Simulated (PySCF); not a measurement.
**Run report: InH$_{2}$F, single-point calculation**

- system: InH$_{2}$F, multiplicity 3, SMILES [F][InH2]
- method: CASSCF/def2-SVP, ROHF, core potentials def2-svp (PySCF 2.14.0)

The geometry is that of the parent species in another charge or spin state. The geometry comes from this level: PBE0-D4/def2-TZVP.

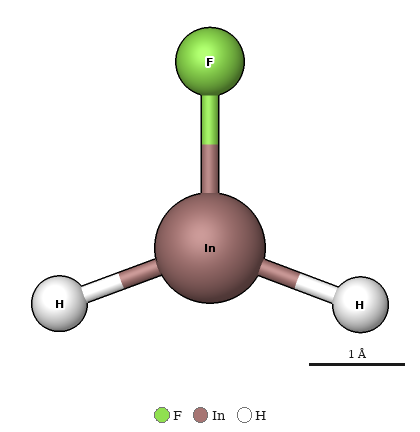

Fig. 1: The structure as given in the input (ball-and-stick view, seen on its broad side). Sticks mark near contacts.

**The input (run.py)**
```python
import numpy
from pyscf import gto, scf, mp, mcscf

mol = gto.M(
    atom='''
F     -3.083655    -1.189394     0.356402
In     0.367363     0.098833    -0.049700
H      2.464770    -1.823775     1.451121
H      0.356402     2.800385    -1.795996
''',
    unit='bohr',
    max_memory=1860,
    spin=2,
    verbose=3,
    basis='def2-svp',
    ecp={'In': 'def2-svp'},
)

mf = scf.ROHF(mol)
mf.conv_tol = 1e-10
mf.kernel()
if not mf.converged:
    mf = mf.newton().run(mf.mo_coeff, mf.mo_occ)

pt = mp.MP2(scf.addons.convert_to_uhf(mf)).run()
noons, natorbs = mcscf.addons.make_natural_orbitals(pt)
print('natural occupations', numpy.round(noons[:40], 4))
cas = mcscf.CASSCF(mf, 4, 4)
cas.fix_spin_(ss=2.0)
cas.natorb = True
cas.kernel(natorbs)
e_final = cas.e_tot
print('E(%s) = %.9f' % ('CASSCF', e_final))
```

Launch command:
```bash
OMP_NUM_THREADS=1 python run.py
```

**The program's output**
```
converged SCF energy = -289.504669365113
E(UMP2) = -289.810323113278  E_corr = -0.305653748165128
E(SCS-UMP2) = -289.800853608766  E_corr = -0.296184243653159
natural occupations [1.9999e+00 1.9997e+00 1.9995e+00 1.9994e+00 1.9994e+00 1.9971e+00
 1.9971e+00 1.9967e+00 1.9962e+00 1.9962e+00 1.9887e+00 1.9744e+00
 1.9703e+00 1.9682e+00 1.9587e+00 1.0027e+00 9.9250e-01 3.2900e-02
 2.1500e-02 1.9200e-02 1.9100e-02 1.0000e-02 8.9000e-03 5.2000e-03
 4.9000e-03 4.4000e-03 4.1000e-03 3.9000e-03 3.6000e-03 3.5000e-03
 3.2000e-03 3.1000e-03 3.1000e-03 2.6000e-03 2.4000e-03 2.2000e-03
 1.4000e-03 8.0000e-04 7.0000e-04 6.0000e-04]
CASSCF energy = -289.543469116319
CASCI E = -289.543469116319  E(CI) = -3.56995285784899  S^2 = 2.0000000
E(CASSCF) = -289.543469116
```

**Results in brief**

- outcome: converged
- total energy: −289.543469 hartree
- SCF energy: −289.504669 hartree
- CASSCF energy: −289.543469 hartree
- correlation energy: −0.038800 hartree
- basis functions: 50
- ⟨S²⟩: 2.000
- hardware: 1 thread of Arm Neoverse V1, 24 GiB of memory available, shared host
- wall time: 3.6 s
- peak memory: 0.14 GiB
